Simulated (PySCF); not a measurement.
**Geometry relaxation of GaH2F2 (charge +1)**

GaH2F2, charge +1, computed with PBE0-D3(BJ)/def2-SVPD geometry optimisation, gas phase (PySCF 2.14.0).

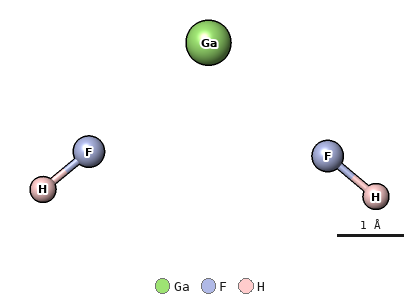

**Figure 1.** The input geometry (ball-and-stick view, seen at an oblique angle). Sticks mark near contacts.

## Summary

| quantity | value |
| --- | --- |
| outcome | converged |
| total energy | −2124.686444 hartree |
| point group | Cs |
| hardware | 1 CPU thread, shared host |
| wall time | 17 s |
| peak memory | 0.43 GiB |

## Input
```
{"job": {"xc": "PBE0", "basis": "def2-SVPD", "d3": "d3bj", "grid": 2, "kind": "geom", "shake": 0.01}, "charge": 1, "multiplicity": 1, "parts": [{"atoms": "0-0", "charge": 1, "multiplicity": 1}, {"atoms": "1-2", "charge": 0, "multiplicity": 1}, {"atoms": "3-4", "charge": 0, "multiplicity": 1}]}
Ga    -0.072858    -0.257151     0.245574
F     -1.841230    -0.791157    -1.457078
H     -2.541594    -1.035819    -2.069908
F      0.565492     1.930904    -0.830065
H      0.811900     2.759364    -1.179971
```

The first line tells a small driver script what to run in PySCF; the rest is the geometry in Å.

Launch command:
```bash
OMP_NUM_THREADS=1 python <driver script> task.json out
```

## Log
```
step   0  E = -2124.68498436  max force = 0.024337
step   1  E = -2124.68604517  max force = 0.007696
step   2  E = -2124.68631092  max force = 0.000785
step   3  E = -2124.68633716  max force = 0.000652
step   4  E = -2124.68643413  max force = 0.000665
step   5  E = -2124.68644389  max force = 0.000349
optimisation converged
```

## Trajectory as extended XYZ (Å, eV, eV/Å), 6 frames, from step=0 to step=5
```
5
Properties=species:S:1:pos:R:3:forces:R:3 step=0 energy=-57815.62328
Ga   -0.0729   -0.2571    0.2456   -0.0527   0.0632  -0.1204
F    -1.8412   -0.7912   -1.4571   -1.1671  -0.4016  -1.0157
H    -2.5416   -1.0358   -2.0699    1.2515   0.4347   1.0944
F     0.5655    1.9309   -0.8301    0.0329   0.1318  -0.0541
H     0.8119    2.7594   -1.1800   -0.0645  -0.2280   0.0959
5
Properties=species:S:1:pos:R:3:forces:R:3 step=1 energy=-57815.65215
Ga   -0.1189   -0.2308    0.2223   -0.0304   0.0678  -0.0890
F    -1.8578   -0.7839   -1.4656    0.3957   0.1482   0.3682
H    -2.5075   -1.0275   -2.0697   -0.3433  -0.1237  -0.3211
F     0.4473    1.9514   -0.9036   -0.0086  -0.1047   0.0562
H     0.9491    2.7110   -1.0853   -0.0134   0.0124  -0.0142
5
Properties=species:S:1:pos:R:3:forces:R:3 step=2 energy=-57815.65938
Ga   -0.1094   -0.1800    0.1948   -0.0403  -0.0273  -0.0226
F    -1.8515   -0.7735   -1.4654    0.0091   0.0091   0.0043
H    -2.5098   -1.0317   -2.0682    0.0328   0.0161   0.0291
F     0.4568    1.9257   -0.8839    0.0088  -0.0092   0.0019
H     0.9306    2.6987   -1.0878   -0.0103   0.0113  -0.0127
5
Properties=species:S:1:pos:R:3:forces:R:3 step=3 energy=-57815.66009
Ga   -0.1134   -0.1867    0.1981   -0.0335  -0.0183  -0.0224
F    -1.8491   -0.7704   -1.4640    0.0202   0.0135   0.0146
H    -2.5066   -1.0266   -2.0680    0.0174   0.0100   0.0147
F     0.4622    1.9223   -0.8824    0.0120  -0.0039   0.0018
H     0.9241    2.7010   -1.0927   -0.0160  -0.0013  -0.0087
5
Properties=species:S:1:pos:R:3:forces:R:3 step=4 energy=-57815.66273
Ga   -0.1379   -0.2176    0.2139    0.0140   0.0111   0.0072
F    -1.8276   -0.7413   -1.4534    0.0294   0.0208   0.0215
H    -2.4814   -0.9869   -2.0647   -0.0314  -0.0096  -0.0313
F     0.5050    1.8915   -0.8664    0.0068   0.0119  -0.0027
H     0.8666    2.7066   -1.1285   -0.0186  -0.0342   0.0054
5
Properties=species:S:1:pos:R:3:forces:R:3 step=5 energy=-57815.66300
Ga   -0.1384   -0.2186    0.2168    0.0179   0.0070   0.0153
F    -1.8224   -0.7328   -1.4523    0.0017   0.0113  -0.0049
H    -2.4763   -0.9776   -2.0647   -0.0090  -0.0016  -0.0102
F     0.5103    1.8839   -0.8628   -0.0014   0.0007  -0.0009
H     0.8547    2.7029   -1.1347   -0.0092  -0.0174   0.0006
```

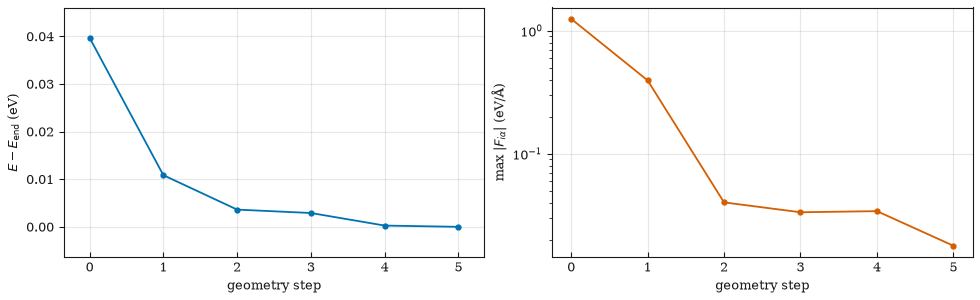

**Figure 2.** Progress of the relaxation, step by step (steps are counted from 0).

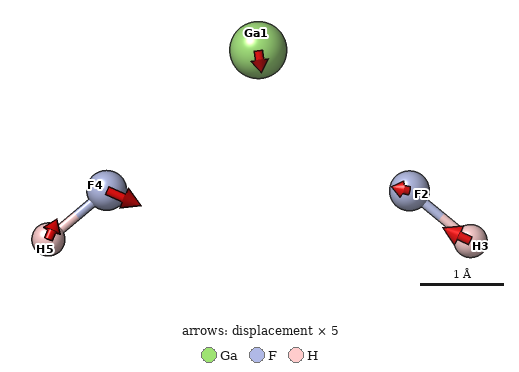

**Figure 3.** The starting structure with the displacements as red arrows, magnified 5 times (ball-and-stick view, seen on its broad side). The two geometries are laid on each other by the best rigid fit. The energy falls by 0.040 eV in 5 geometry steps. Largest force component: 1.3 eV/Å at the start, 0.018 eV/Å at the end. The atom that moves furthest after the best rigid fit is F4 (0.094 Å). By element the largest moves are F 0.094 Å, H 0.078 Å, Ga 0.058 Å. Among the contacts that change: F2–H3 0.962 → 0.929 Å. (Atoms are counted from 1 in the order of the input.)

Hardware used: one thread of Arm Neoverse V1. The machine was shared with other jobs.
